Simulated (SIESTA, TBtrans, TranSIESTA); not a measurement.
# Green-function transport: two Fe(110) faces with their outer planes 5.0 Å apart, part 3 of 6

How much does the conductance of two Fe(110) faces with their outer planes 5.0 Å apart change when one lead's moments are turned? The current runs along the third cell vector; the first and last atoms are layers of the leads.

SIESTA 5.4.2, TranSIESTA 5.4.2 and TBtrans 5.4.2; LDA, numerical atomic orbitals (SZP), PseudoDojo norm-conserving files converted to PSML; Green functions with half-infinite leads (the session's first sound run).

So far. Step 2 (One principal layer of the lead): SIESTA lists orbital radii in bohr. The longest on the lead's atoms, 6.52 bohr, is 3.45 Å, so two such orbitals overlap up to 6.90 Å; the nearest atoms of layers two apart are 10.11 Å apart. The projectors of the pseudopotentials let the Hamiltonian reach a little farther than the overlap. Step 3 (Self-consistent junction, 0 V, case parallel): The open region is not held to a fixed charge; it ends 1.6e-4 electron under neutrality, which is small.

**4. Transmission at zero bias, case parallel**

This step: LDA, numerical atomic orbitals (SZP), PseudoDojo norm-conserving files converted to PSML; open system by non-equilibrium Green functions (TBtrans 5.4.2).

With the Hamiltonian fixed, the transmission follows on an energy grid along the real axis; no further self-consistency is needed.

TBT.fdf reads:

```
TS.Voltage 0 eV
%block TBT.k
  18 0 0 0.0
  0 20 0 0.0
  0 0 1 0.0
%endblock TBT.k
%block TBT.Contour.line
  from -1.02 eV to 1.02 eV
  delta 0.04 eV
  method mid-rule
%endblock TBT.Contour.line
TBT.T.Bulk true
TBT.DOS.Gf true
TBT.T.Eig 0
TBT.Elecs.Eta 0.0001 eV
%include DEV.fdf
```

The run is started by

```sh
> OMP_NUM_THREADS=1 mpirun -n 4 tbtrans TBT.fdf > parallel.tbt0.out
```

The program printed:

```text
[set-up: chosen lines alone; mixer, timer, moment and ruler lines and repeats of a warning are left out throughout]
                           *  WELCOME TO TBtrans  *
reinit: Reading from file TBT.fdf
reinit: System Label: DEV
tbt: Number of transport k-points = 182
tbt: Electronic temperature (reference)             =  300.0000 K
tbt: No applied bias
tbt:           >> Electrodes <<
tbt: >> Left
tbt:   Chemical shift                               =    0.000000 eV
tbt:   Electronic temperature                       =  300.000000 K
tbt:   Electrode self-energy imaginary Eta          =  0.1000E-03 eV
tbt: >> Right
tbt:   Chemical shift                               =    0.000000 eV
tbt:   Electronic temperature                       =  300.000000 K
tbt:   Electrode self-energy imaginary Eta          =  0.1000E-03 eV
ts:              >> TBtrans contour <<
 Left principal cell is perfect!
 Right principal cell is perfect!
Region (4): [A]-device
  [ 5 -- 8 ]
  [ 1 -- 4 ]
  [ 5 -- 6 ]
  [ 9 -- 12 ]
  [ 7 -- 8 ]
Region (4): [TRI] device region
tbt: [memory] sum of electrode and sparse: 3.618 MB
tbt: Estimated file size of DEV.TBT_UP.nc: 5.640 MB
[...]
Currents (ensure entire Fermi function window):
Left -> Right, V [V] / I [A]:  0.00000     V /  0.00000     A
Left -> Right, V [V] / P [W]:  0.00000     V /  0.00000     W
[...]
tbt: Estimated file size of DEV.TBT_DN.nc: 5.640 MB
[...]
Currents (ensure entire Fermi function window):
Left -> Right, V [V] / I [A]:  0.00000     V /  0.00000     A
Left -> Right, V [V] / P [W]:  0.00000     V /  0.00000     W
```

Elapsed: 2.5 min, on 4 MPI ranks of Intel Xeon Platinum 8259CL at 2.50GHz (Skylake/Cascade Lake), shared host; peak memory 0.27 GiB.

Numbers from this step:

```
transmission of spin up   : 0.06424
transmission of spin down : 0.06225
open channels, spin up    : 1.343
open channels, spin down  : 0.4219
conductance               : 0.06572 G₀
conductance per area      : 8.99e13 S/m²
```

Each spin. Transmission against energy, zero at the Fermi level:

| energy (eV) | up | down |
| --- | --- | --- |
| -1.000 | 0.0394 | 0.104 |
| -0.840 | 0.0308 | 0.125 |
| -0.800 | 0.0273 | 0.120 |
| -0.600 | 0.0398 | 0.115 |
| -0.400 | 0.0546 | 0.0516 |
| -0.200 | 0.0604 | 0.0573 |
| 0.000 | 0.0642 | 0.0622 |
| 0.200 | 0.0658 | 0.0761 |
| 0.360 | 0.0658 | 0.0983 |
| 0.400 | 0.0645 | 0.0911 |
| 0.600 | 0.0699 | 0.0623 |
| 0.800 | 0.0802 | 0.0617 |
| 0.920 | 0.0878 | 0.0772 |
| 1.000 | 0.0819 | 0.0724 |

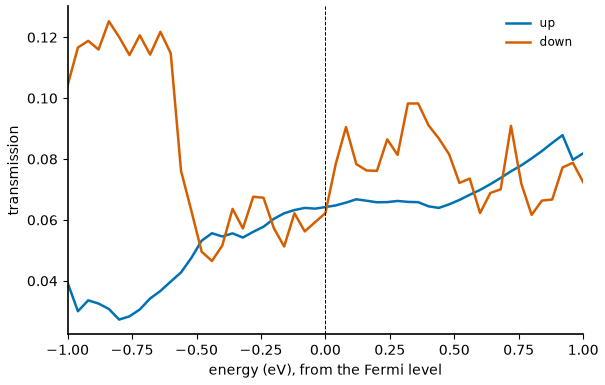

Transmission against energy.

At the mean Fermi level; k in fractions of b1, b2. Transmission by k, spin up, the first 40 of 182 rows:

| k1 | k2 | weight | t |
| --- | --- | --- | --- |
| -0.4444 | -6.88e-18 | 0.005556 | 1.00e-9 |
| -0.3889 | 4.50e-18 | 0.005556 | 5.18e-8 |
| -0.3333 | -2.14e-17 | 0.005556 | 0.03657 |
| -0.2778 | 4.77e-18 | 0.005556 | 0.0726 |
| -0.2222 | -3.44e-18 | 0.005556 | 0.1311 |
| -0.1667 | -1.07e-17 | 0.005556 | 0.2314 |
| -0.1111 | -1.72e-18 | 0.005556 | 0.4043 |
| -0.05556 | -8.60e-19 | 0.005556 | 0.7233 |
| 0 | 0 | 0.002778 | 6.16e-7 |
| 0.5 | 1.63e-17 | 0.002778 | 4.25e-9 |
| -0.4444 | 0.05 | 0.005556 | 0.004624 |
| -0.3889 | 0.05 | 0.005556 | 0.01009 |
| -0.3333 | 0.05 | 0.005556 | 0.00732 |
| -0.2778 | 0.05 | 0.005556 | 0.04703 |
| -0.2222 | 0.05 | 0.005556 | 0.0884 |
| -0.1667 | 0.05 | 0.005556 | 0.1651 |
| -0.1111 | 0.05 | 0.005556 | 0.3645 |
| -0.05556 | 0.05 | 0.005556 | 0.5623 |
| 0 | 0.05 | 0.005556 | 0.8916 |
| 0.05556 | 0.05 | 0.005556 | 0.6547 |
| 0.1111 | 0.05 | 0.005556 | 0.3461 |
| 0.1667 | 0.05 | 0.005556 | 0.245 |
| 0.2222 | 0.05 | 0.005556 | 0.1568 |
| 0.2778 | 0.05 | 0.005556 | 0.09362 |
| 0.3333 | 0.05 | 0.005556 | 0.05282 |
| 0.3889 | 0.05 | 0.005556 | 0.02595 |
| 0.4444 | 0.05 | 0.005556 | 4.44e-8 |
| 0.5 | 0.05 | 0.005556 | 0.00475 |
| -0.4444 | 0.1 | 0.005556 | 0.002101 |
| -0.3889 | 0.1 | 0.005556 | 0.002482 |
| -0.3333 | 0.1 | 0.005556 | 0.005089 |
| -0.2778 | 0.1 | 0.005556 | 0.0243 |
| -0.2222 | 0.1 | 0.005556 | 0.04756 |
| -0.1667 | 0.1 | 0.005556 | 0.08499 |
| -0.1111 | 0.1 | 0.005556 | 0.1341 |
| -0.05556 | 0.1 | 0.005556 | 0.1746 |
| 0 | 0.1 | 0.005556 | 0.2838 |
| 0.05556 | 0.1 | 0.005556 | 0.6715 |
| 0.1111 | 0.1 | 0.005556 | 0.3883 |
| 0.1667 | 0.1 | 0.005556 | 0.2446 |

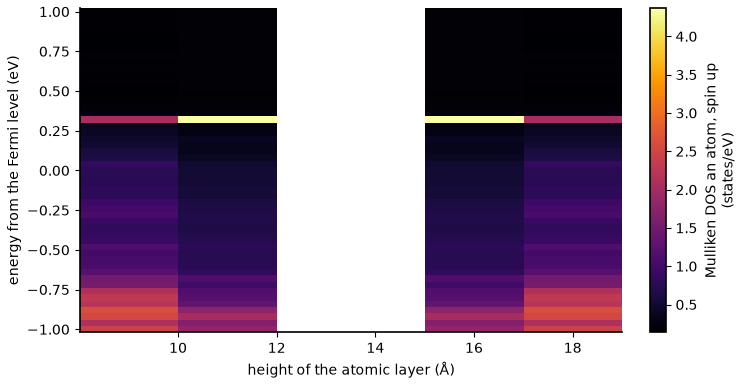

Mulliken DOS an atom, spin up over height of the atomic layer and energy from the Fermi level.

At the mean Fermi level; k in fractions of b1, b2. Transmission by k, spin down, the first 40 of 182 rows:

| k1 | k2 | weight | t |
| --- | --- | --- | --- |
| -0.4444 | -6.88e-18 | 0.005556 | 5.07e-10 |
| -0.3889 | 4.50e-18 | 0.005556 | 6.63e-9 |
| -0.3333 | -2.14e-17 | 0.005556 | 1.59e-11 |
| -0.2778 | 4.77e-18 | 0.005556 | 1.54e-11 |
| -0.2222 | -3.44e-18 | 0.005556 | 1.42e-10 |
| -0.1667 | -1.07e-17 | 0.005556 | 0.08517 |
| -0.1111 | -1.72e-18 | 0.005556 | 0.5391 |
| -0.05556 | -8.60e-19 | 0.005556 | 0.007394 |
| 0 | 0 | 0.002778 | 0.6622 |
| 0.5 | 1.63e-17 | 0.002778 | 3.94e-4 |
| -0.4444 | 0.05 | 0.005556 | 1.33e-10 |
| -0.3889 | 0.05 | 0.005556 | 4.97e-7 |
| -0.3333 | 0.05 | 0.005556 | 5.19e-11 |
| -0.2778 | 0.05 | 0.005556 | 1.54e-11 |
| -0.2222 | 0.05 | 0.005556 | 3.56e-11 |
| -0.1667 | 0.05 | 0.005556 | 2.51e-10 |
| -0.1111 | 0.05 | 0.005556 | 0.4117 |
| -0.05556 | 0.05 | 0.005556 | 0.05752 |
| 0 | 0.05 | 0.005556 | 3.65e-6 |
| 0.05556 | 0.05 | 0.005556 | 0.006167 |
| 0.1111 | 0.05 | 0.005556 | 0.2197 |
| 0.1667 | 0.05 | 0.005556 | 0.9925 |
| 0.2222 | 0.05 | 0.005556 | 0.01658 |
| 0.2778 | 0.05 | 0.005556 | 9.18e-11 |
| 0.3333 | 0.05 | 0.005556 | 6.31e-12 |
| 0.3889 | 0.05 | 0.005556 | 1.91e-11 |
| 0.4444 | 0.05 | 0.005556 | 1.97e-6 |
| 0.5 | 0.05 | 0.005556 | 1.38e-10 |
| -0.4444 | 0.1 | 0.005556 | 1.25e-10 |
| -0.3889 | 0.1 | 0.005556 | 1.02e-8 |
| -0.3333 | 0.1 | 0.005556 | 3.16e-11 |
| -0.2778 | 0.1 | 0.005556 | 1.26e-11 |
| -0.2222 | 0.1 | 0.005556 | 2.48e-11 |
| -0.1667 | 0.1 | 0.005556 | 1.02e-10 |
| -0.1111 | 0.1 | 0.005556 | 7.98e-10 |
| -0.05556 | 0.1 | 0.005556 | 0.4623 |
| 0 | 0.1 | 0.005556 | 2.21e-6 |
| 0.05556 | 0.1 | 0.005556 | 0.04449 |
| 0.1111 | 0.1 | 0.005556 | 0.4082 |
| 0.1667 | 0.1 | 0.005556 | 0.9981 |

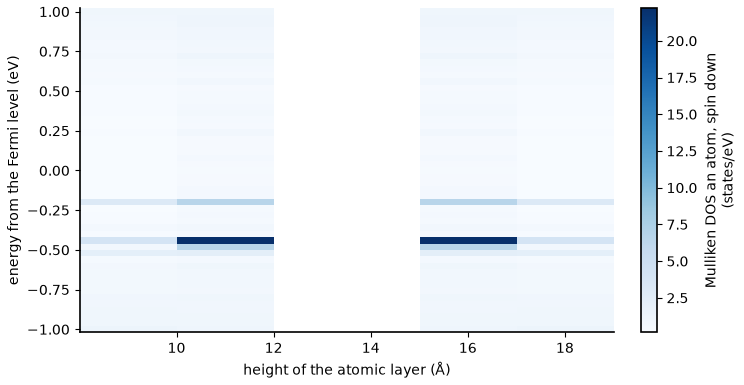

Mulliken DOS an atom, spin down over height of the atomic layer and energy from the Fermi level.

Each spin. Table of open channels of the lead by energy, zero at the Fermi level:

| energy (eV) | up | down |
| --- | --- | --- |
| -1.000 | 1.76 | 1.82 |
| -0.920 | 1.69 | 1.72 |
| -0.800 | 1.86 | 1.48 |
| -0.720 | 1.73 | 1.34 |
| -0.600 | 1.62 | 1.15 |
| -0.520 | 1.57 | 0.777 |
| -0.400 | 1.54 | 0.588 |
| -0.320 | 1.51 | 0.516 |
| -0.200 | 1.44 | 0.483 |
| -0.120 | 1.39 | 0.522 |
| 0.000 | 1.34 | 0.422 |
| 0.120 | 1.25 | 0.472 |
| 0.200 | 1.07 | 0.516 |
| 0.320 | 0.844 | 0.610 |
| 0.400 | 0.763 | 0.694 |
| 0.480 | 0.708 | 0.732 |
| 0.600 | 0.747 | 0.957 |
| 0.720 | 0.752 | 1.23 |
| 0.800 | 0.763 | 1.41 |
| 0.880 | 0.791 | 1.53 |
| 1.000 | 0.786 | 1.73 |

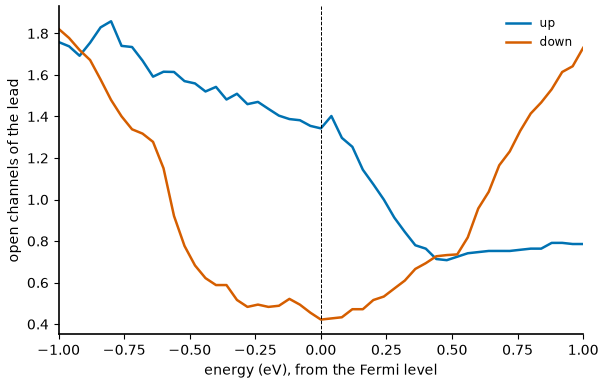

Open channels of the lead, plotted against energy.

The density of states has structure finer than the step of the table below, so its rows give means over 0.2 eV, whole bins alone (the curve runs from -1 to 1 eV). Peaks (eV: height): up -0.92: 9.09, 0.32: 12.9; down -0.44: 52.9, -0.20: 19.7.

Each spin; device region. Table of density of states by energy, zero at the Fermi level; means over each step; values in states/eV:

| energy (eV) | up | down |
| --- | --- | --- |
| -0.8 | 6.88 | 3.57 |
| -0.6 | 3.99 | 4.57 |
| -0.4 | 3.20 | 14.5 |
| -0.2 | 3.02 | 5.16 |
| 0.0 | 2.47 | 1.24 |
| 0.2 | 2.16 | 1.45 |
| 0.4 | 2.58 | 1.67 |
| 0.6 | 0.684 | 2.25 |
| 0.8 | 0.655 | 3.32 |

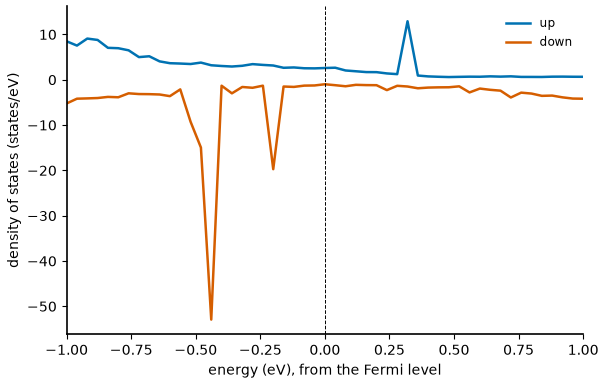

Density of states, plotted against energy. Down spins are drawn negative.

The conductance is 0.0657 G0. By hand: With G0 = 2e²/h = 77.48 µS, G = 0.0657 × 77.48 µS = 5.09 µS, a resistance of 196 kΩ a cell. Per area that is a resistance of 0.0111 Ω µm².

(Continued in part 4 of 6.)

[Logs are printed without paths, hosts, clocks, repeated set-up lines and the standing remarks that a program may print on its own settings, such as how far it seeks lower states.]

[Hosts, paths, dates, database ids (printed as entryN), source tags and the programs' standing remarks are cut or masked in the printed files.]

[The hand estimate by Mott's formula is printed only where it lies within 25 % of the full integral.]
